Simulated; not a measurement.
C2H2GaSn (charge +1)

```xyz
6

C    -1.2946   -0.1787    0.5007
C    -0.4783    0.4579   -0.3667
Ga   -3.3764   -0.4881   -0.0689
Sn    1.1574    0.2774    0.9832
H    -0.7609    0.8443   -1.3528
H    -0.9332   -0.5547    1.5110
```

Geometry: r2SCAN-D4/def2-SVP; core potentials replace the inner electrons of Sn.

All numbers below come from isolated molecule in a Gaussian basis; Kohn-Sham density functional theory, functional PBE0.

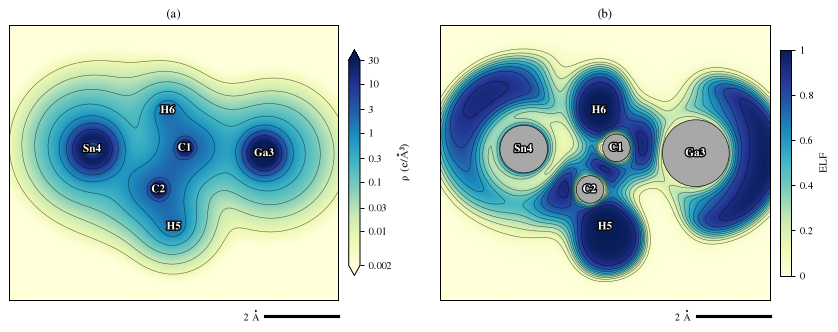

Figure 1. (a) electron density; (b) electron localisation function on the molecular plane. Grey discs cover the atomic cores in the ELF map.

Read the bonding off the picture.

- The plane passes through C, Ga, Sn and H nuclei.
- C–C (1.35 Å): the density is about 2.3 e/Å³ at the midpoint; the ELF peaks at about 0.90 between the atoms; a covalent bond.
- C–Sn (2.13 Å): ρ is about 0.68 e/Å³ halfway; the ELF peaks at about 0.85 in the valence shell of C, 0.7 Å from its nucleus, and drops to about 0.20 between the two atoms.
- C–Ga (2.18 Å): ρ is about 0.51 e/Å³ halfway; the ELF peaks at about 0.95 in the valence shell of C, 0.7 Å from its nucleus, and is about 0.50 at the midpoint.
- C–H (1.10 Å): the density is about 2 e/Å³ at the midpoint; the ELF climbs to about 1 towards the hydrogen, as it does in any bond to H; an ordinary covalent bond to hydrogen.

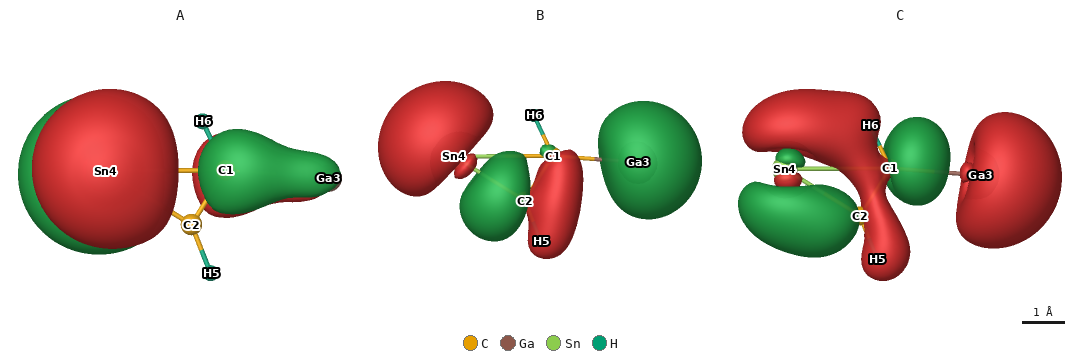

Figure 2. Three frontier orbitals at ±0.08 Å⁻³ᐟ² (green and red are the two phases), in no order.

Order the three orbitals by energy and name them.

B is the HOMO−1 (−12.47 eV). It lies mainly on Sn4 (about 40 %), Ga3 (about 25 %) and C2 (about 25 %); it is symmetric in the molecular plane (an in-plane orbital: σ, lone-pair or in-plane π type). C is the HOMO (−10.49 eV). It lies mainly on Ga3 (about 40 %), C1 (about 20 %), Sn4 (about 20 %) and C2 (about 10 %); it is symmetric in the molecular plane (an in-plane orbital: σ, lone-pair or in-plane π type). A is the LUMO (−7.35 eV). By Hirshfeld shares it lies mainly on Sn4 (about 80 %), C1 (about 10 %) and Ga3 (about 5 %); it changes sign across the molecular plane (π type).

What is the HOMO–LUMO gap?

3.14 eV between the orbital energies.

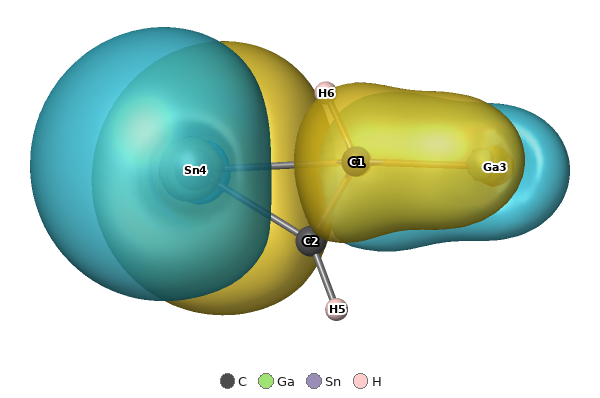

Figure 3. The LUMO at ±0.05 Å⁻³ᐟ² (yellow and cyan are the two phases), seen at a tilt.

What is the character of this orbital?

It lies mainly on Sn4 (about 80 %), C1 (about 10 %) and Ga3 (about 5 %); it changes sign across the molecular plane (π type). Its energy is −7.35 eV.

Timing: the run behind this (6 atoms in its input) took 15 s (wall time) on one thread of Arm Neoverse V1. Launch command: `dft run input.yaml --threads 1 --pin off --max-ram 2610MiB --events-out events.jsonl --progress --plain --runs-dir runs`. The host was shared, so the time is rough. The program was a development build.
